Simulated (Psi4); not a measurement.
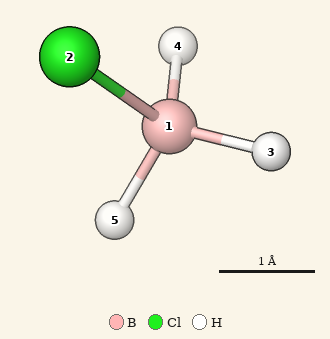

The structure as given in the input (ball-and-stick view, seen at a tilt; atoms are numbered from 1 in the order of the input).

## Property calculation, with input and output: BH₃Cl (charge −1)

The run: property calculation of BH₃Cl, charge −1, SMILES [H][B-]([H])([H])Cl. Method and program: wB97M-V/cc-pVTZ-DK, RKS, sfX2C (Psi4 1.11).

The geometry comes from this level: GFN2-xTB.

Log:
```
Psi4 1.11 release

Relativistic analytic gradients are not implemented yet, re-routing to finite differences.

   => Loading Basis Set <=

    Name: CC-PVTZ-DK
    Role: ORBITAL
    Keyword: BASIS

         ---------------------------------------------------------
                                   SCF
                              RKS Reference
                        1 Threads,   1525 MiB Core
         ---------------------------------------------------------

  ==> Geometry <==

    Molecular point group: c1
    Full point group: C1

    Geometry (in Angstrom), charge = -1, multiplicity = 1:

       Center              X                  Y                   Z               Mass
    ------------   -----------------  -----------------  -----------------  -----------------
         B           -0.010444349277     0.015948783781    -1.316203006453    11.009305360000
         CL           0.004435650723    -0.006821216219     0.558136993547    34.968852682000
         H            1.143135650723     0.025698783781    -1.671433006453     1.007825032230
         H           -0.595804349277     1.020018783781    -1.646193006453     1.007825032230
         H           -0.587144349277    -0.983261216219    -1.670273006453     1.007825032230

  Running in c1 symmetry.

  Rotational constants: A =      4.16818  B =      0.41775  C =      0.41774 [cm^-1]
  Rotational constants: A = 124958.91282  B =  12523.79356  C =  12523.43792 [MHz]
  Nuclear repulsion =   42.139721438069571

  Charge       = -1
  Multiplicity = 1
  Electrons    = 26
  Nalpha       = 13
  Nbeta        = 13

  ==> Algorithm <==

  SCF Algorithm Type is PK.
  DIIS enabled.
  MOM disabled.
  Fractional occupation disabled.
  Guess Type is SAD.
  Energy threshold   = 1.00e-06
  Density threshold  = 1.00e-06
  Integral threshold = 1.00e-12

  ==> Primary Basis <==

  Basis Set: CC-PVTZ-DK
    Blend: CC-PVTZ-DK
    Number of shells: 40
    Number of basis functions: 106
    Number of Cartesian functions: 119
    Spherical Harmonics?: true
    Max angular momentum: 3

  ==> DFT Potential <==

   => LibXC <=

    Version 7.1.2

   => Composite Functional: WB97M-V <=

    wB97M-V Hyb-GGA Exchange-Correlation Functional

    Deriv               =              1
    GGA                 =           TRUE
    Meta                =           TRUE

    Exchange Hybrid     =           TRUE
    MP2 Hybrid          =          FALSE

   => Exchange-Correlation Functionals <=

    1.0000   wB97M-V exchange-correlation functional

   => Exact (HF) Exchange <=

    0.8500            HF,LR [omega = 0.3000]
    0.1500               HF

   => LibXC Density Thresholds  <==

    XC_HYB_MGGA_XC_WB97M_V:  1.00E-13

   => VV10 Non-Local Parameters <=

    VV10 B              =     6.0000E+00
    VV10 C              =     1.0000E-02

   => Molecular Quadrature <=

    Radial Scheme          =       TREUTLER
    Pruning Scheme         =           NONE
    Nuclear Scheme         =       TREUTLER

    Blocking Scheme        =         OCTREE
    BS radius alpha        =              1
    Pruning alpha          =              1
    Radial Points          =             99
    Spherical Points       =            590
    Total Points           =         278599
    Total Blocks           =           2081
    Max Points             =            256
    Max Functions          =            106
    Weights Tolerance      =       1.00E-15

   => Loading Basis Set <=

    Name: (CC-PVTZ-DK AUX)
    Role: DECON
    Keyword: BASIS_RELATIVISTIC

  ==> Integral Setup <==

  Using in-core PK algorithm.
   Calculation information:
      Number of atoms:                   5
      Number of AO shells:              40
      Number of primitives:            110
      Number of atomic orbitals:       119
      Number of basis functions:       106

      Integral cutoff                 1.00e-12
      Number of threads:                 1

  Performing in-core PK
  Using 48248868 doubles for integral storage.
  We computed 336483 shell quartets total.
  Whereas there are 336610 unique shell quartets.

  Computing range-separated integrals for PK
  We computed 336483 wK shell quartets total.
  Whereas there are 336610 wK unique shell quartets.

  ==> DiskJK: Disk-Based J/K Matrices <==

    J tasked:                  Yes
    K tasked:                  Yes
    wK tasked:                 Yes
    Omega:               3.000E-01
    Memory [MiB]:              963
    Schwarz Cutoff:          1E-12

  Cached 8.4% of DFT collocation blocks in 0.164 [GiB].

 OEINTS: Using relativistic (X2C) overlap, kinetic, and potential integrals.
         ------------------------------------------------------------
         Spin-Free X2C Integrals at the One-Electron Level (SFX2C-1e)
         ------------------------------------------------------------

  ==> X2C Options <==

    Computational Basis: CC-PVTZ-DK
    X2C Basis: (CC-PVTZ-DK AUX)
    The X2C Hamiltonian will be computed in the X2C Basis

    Comparing only 106 out of 149 elements of H_Dirac

    The 1-norm of |H_X2C - H_Dirac| is: 52.381284127766

    WARNING: The X2C and Dirac Hamiltonians have substatially different eigenvalues!
             This is probably caused by the recontraction of the basis set.

  Minimum eigenvalue in the overlap matrix is 2.0025450036E-03.
  Reciprocal condition number of the overlap matrix is 3.3442146517E-04.
    Using symmetric orthogonalization.

  ==> Pre-Iterations <==

  SCF Guess: Superposition of Atomic Densities via on-the-fly atomic UHF (no occupation information).

   -------------------------
    Irrep   Nso     Nmo
   -------------------------
     A        106     106
   -------------------------
    Total     106     106
   -------------------------

  ==> Iterations <==

                        Total Energy        Delta E     RMS |[F,P]|

   @RKS iter SAD:  -487.72363314577746   -4.87724e+02   0.00000e+00
   @RKS iter   1:  -488.20650471147900   -4.82872e-01   3.95347e-03 DIIS/ADIIS
   @RKS iter   2:  -488.28105662203478   -7.45519e-02   2.36835e-03 DIIS/ADIIS
   @RKS iter   3:  -488.31608577297595   -3.50292e-02   2.42179e-04 DIIS/ADIIS
   @RKS iter   4:  -488.31645829170049   -3.72519e-04   5.66976e-05 DIIS
   @RKS iter   5:  -488.31649827661442   -3.99849e-05   1.65812e-05 DIIS
   @RKS iter   6:  -488.31650076267437   -2.48606e-06   4.83694e-06 DIIS
   @RKS iter   7:  -488.31650097958914   -2.16915e-07   6.10864e-07 DIIS
  Energy and wave function converged.

  ==> Post-Iterations <==

   Electrons on quadrature grid:
      Ntotal   =   25.9999999003 ; deviation = -9.970e-08

    Orbital Energies [Eh]
    ---------------------

    Doubly Occupied:

       1A   -101.973163     2A     -9.449129     3A     -7.089537
       4A     -7.085611     5A     -7.085610     6A     -6.648075
       7A     -0.698989     8A     -0.393235     9A     -0.234989
      10A     -0.234852    11A     -0.219379    12A     -0.144885
      13A     -0.144781

    Virtual:

      14A      0.318446    15A      0.361892    16A      0.372205
      17A      0.372267    18A      0.431408    19A      0.431439
      20A      0.478857    21A      0.516805    22A      0.613512
      23A      0.613564    24A      0.632638    25A      0.673943
      26A      0.673976    27A      0.711741    28A      0.711940
      29A      0.779679    30A      0.790222    31A      0.790356
      32A      0.951248    33A      0.998611    34A      0.998639
      35A      1.013164    36A      1.044491    37A      1.044612
      38A      1.111272    39A      1.230774    40A      1.230884
      41A      1.270887    42A      1.298838    43A      1.503908
      44A      1.503972    45A      1.615183    46A      1.615345
      47A      1.744670    48A      1.771141    49A      1.771475
      50A      1.927212    51A      1.970900    52A      2.022192
      53A      2.022401    54A      2.201388    55A      2.201543
      56A      2.222101    57A      2.248614    58A      2.248688
      59A      2.273274    60A      2.318941    61A      2.319000
      62A      2.345634    63A      2.394430    64A      2.394542
      65A      2.424913    66A      2.462909    67A      2.585924
      68A      2.585954    69A      2.645885    70A      2.646150
      71A      2.658784    72A      2.786715    73A      2.786904
      74A      2.819987    75A      2.970644    76A      2.970731
      77A      3.265689    78A      3.266036    79A      3.314383
      80A      3.517511    81A      3.678783    82A      3.687772
      83A      3.687811    84A      3.967777    85A      4.019247
      86A      4.019358    87A      4.181329    88A      4.185957
      89A      4.186108    90A      4.235429    91A      4.339103
      92A      4.339781    93A      4.472918    94A      4.491220
      95A      4.491990    96A      4.768010    97A      4.783299
      98A      4.784556    99A      4.867912   100A      5.078764
     101A      5.080881   102A      5.081166   103A      5.163159
     104A      5.163770   105A      5.345485   106A     10.940844

    Final Occupation by Irrep:
              A
    DOCC [    13 ]
    NA   [    13 ]
    NB   [    13 ]

  @RKS Final Energy:  -488.31650097958914

   => Energetics <=

    Nuclear Repulsion Energy =             42.1397214380695715
    One-Electron Energy =                -762.2395397020641212
    Two-Electron Energy =                 257.1358925001716784
    DFT Exchange-Correlation Energy =     -25.4587497123856750
    Empirical Dispersion Energy =           0.0000000000000000
    VV10 Nonlocal Energy =                  0.1061744966193754
    Total Energy =                       -488.3165009795891365

Computation Completed

Properties will be evaluated at   0.000000,   0.000000,   0.000000 [a0]

Properties computed using the SCF density matrix

 Multipole Moments:

 ------------------------------------------------------------------------------------
     Multipole            Electronic (a.u.)      Nuclear  (a.u.)        Total (a.u.)
 ------------------------------------------------------------------------------------

 L = 1.  Multiply by 2.5417464519 to convert [e a0] to [Debye]
 Dipole X            :          0.0413182           -0.0314237            0.0098945
 Dipole Y            :         -0.0655185            0.0495856           -0.0159328
 Dipole Z            :          5.1307878           -3.9317361            1.1990516
 Magnitude           :                                                    1.1991983

 ------------------------------------------------------------------------------------

	total time  =         58 seconds =       0.97 minutes

Properties will be evaluated at   0.000000,   0.000000,   0.000000 [a0]
OEProp: No title given, name of density matrix used for the following properties is 'SCF density'

 Multipole Moments:

 ------------------------------------------------------------------------------------
     Multipole            Electronic (a.u.)      Nuclear  (a.u.)        Total (a.u.)
 ------------------------------------------------------------------------------------

 L = 1.  Multiply by 2.5417464519 to convert [e a0] to [Debye]
 Dipole X            :          0.0413182           -0.0314237            0.0098945
 Dipole Y            :         -0.0655185            0.0495856           -0.0159328
 Dipole Z            :          5.1307878           -3.9317361            1.1990516
 Magnitude           :                                                    1.1991983

 L = 2.  Multiply by 1.3450342976 to convert [e a0^2] to [Debye ang]
 Quadrupole XX       :        -26.8715102            7.1684138          -19.7030963
 Quadrupole XY       :          0.0110788           -0.0085184            0.0025604
 Quadrupole XZ       :         -0.6188378            0.5772519           -0.0415860
 Quadrupole YY       :        -26.8825076            7.1777124          -19.7047952
 Quadrupole YZ       :          0.9574693           -0.8908666            0.0666027
 Quadrupole ZZ       :       -104.2255313           79.4604447          -24.7650866
 Traceless XX        :         25.7883395          -24.1004431            1.6878964
 Traceless YY        :         25.7773421          -24.0911446            1.6861975
 Traceless ZZ        :        -51.5656816           48.1915877           -3.3740939

 ------------------------------------------------------------------------------------
  Mulliken Charges: (a.u.)
   Center  Symbol    Alpha    Beta     Spin     Total
       1     B     2.65380  2.65380  0.00000 -0.30760
       2    CL     8.72249  8.72249  0.00000 -0.44498
       3     H     0.54112  0.54112  0.00000 -0.08224
       4     H     0.54154  0.54154  0.00000 -0.08309
       5     H     0.54104  0.54104  0.00000 -0.08209

   Total alpha = 13.00000, Total beta = 13.00000, Total charge = -1.00000

  Lowdin Charges: (a.u.)
   Center  Symbol    Alpha    Beta     Spin     Total
       1     B     2.91923  2.91923  0.00000 -0.83846
       2    CL     8.44717  8.44717  0.00000  0.10565
       3     H     0.54455  0.54455  0.00000 -0.08910
       4     H     0.54447  0.54447  0.00000 -0.08893
       5     H     0.54458  0.54458  0.00000 -0.08916

  Total alpha = 13.00000, Total beta = 13.00000, Total charge = -1.00000
```

Standard output:
```
total energy -488.31650098 hartree = -13287.76880 eV
```

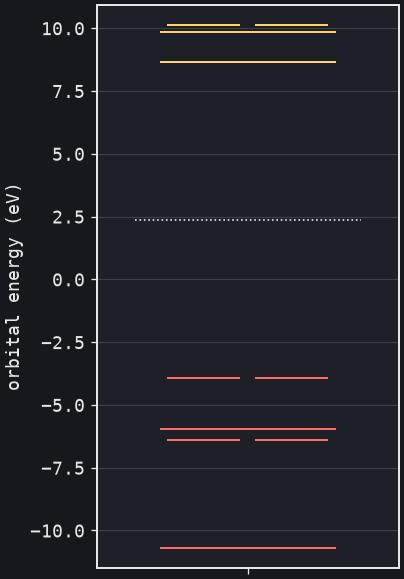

Orbital energies near the frontier; the dotted line parts filled from empty levels, and levels within 0.02 eV of each other stand side by side. Highest filled −3.94 eV, lowest empty 8.67 eV, 12.61 eV apart.

This output came from the following input.

Input file (run.py):
```python
import psi4

psi4.set_memory(1600000000)
psi4.set_num_threads(1)
psi4.set_output_file('bclh3.out', False)

mol = psi4.geometry("""
-1 1
B     -0.001280     0.001630    -0.167010
Cl     0.013600    -0.021140     1.707330
H      1.152300     0.011380    -0.522240
H     -0.586640     1.005700    -0.497000
H     -0.577980    -0.997580    -0.521080
units angstrom
symmetry c1
""")

psi4.set_options({
    'puream': True,
    'scf_type': 'pk',
    'dft_radial_points': 99,
    'dft_spherical_points': 590,
    'relativistic': 'x2c',
})

energy_value, wavefunction = psi4.energy('wb97m-v/cc-pVTZ-DK', molecule=mol, return_wfn=True)
psi4.oeprop(wavefunction, 'DIPOLE', 'QUADRUPOLE', 'MULLIKEN_CHARGES', 'LOWDIN_CHARGES')
print(f'total energy {energy_value:.8f} hartree = {energy_value * 27.211386:.5f} eV')
```

Run as:
```bash
python run.py
```

Results in brief:

```csv
quantity,value
outcome,converged
total energy,−488.316501 hartree
basis functions,106
HOMO,−3.94 eV
LUMO,8.67 eV
hardware,"1 thread of Intel Xeon @ 2.90GHz (Ice Lake), 16 GiB of memory available, shared host"
wall time,59 s
peak memory,0.96 GiB
```
